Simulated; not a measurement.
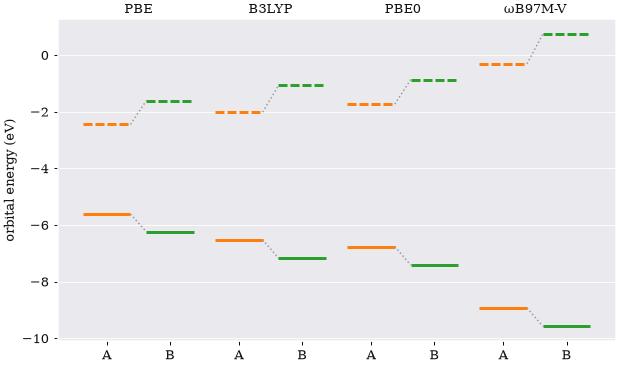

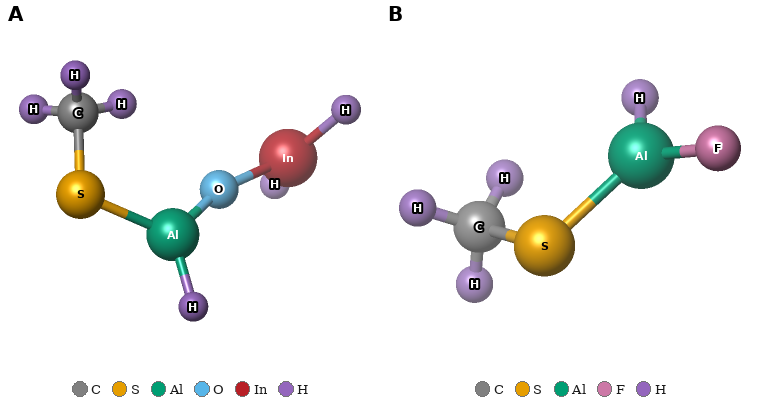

One change: A, CH₆AlInOS (SMILES C[S][AlH][O][InH2]), becomes B, CH₄AlFS (SMILES C[S][AlH][F]). InH₂O (bound through O) on Al is replaced by F. HOMO (solid) and LUMO (dashed) computed in def2-TZVPP at PBE0-D4/def2-TZVP geometries, both minima by their frequencies, gas phase. Empty levels above zero depend strongly on the basis.

**What does the change do to HOMO and LUMO?**

PBE: the HOMO falls by 0.63 eV, the LUMO rises by 0.84 eV, and the separation goes from 3.16 to 4.63 eV. B3LYP: the HOMO falls by 0.65 eV, the LUMO rises by 0.94 eV, and the separation goes from 4.50 to 6.10 eV. PBE0: the HOMO falls by 0.66 eV, the LUMO rises by 0.87 eV, and the separation goes from 5.03 to 6.55 eV. ωB97M-V: the HOMO falls by 0.66 eV, the LUMO rises by 1.05 eV, and the separation goes from 8.61 to 10.32 eV.

**Do the functionals agree on the effect?**

They agree on the direction for both levels; the HOMO shift lies between −0.66 and −0.63 eV and the LUMO shift between 0.84 and 1.05 eV, while the separations themselves differ by up to 5.7 eV between functionals.

Caveats: core potentials past krypton; spin-orbit coupling is left out, and with In it can shift these values; one conformer of each flexible molecule.
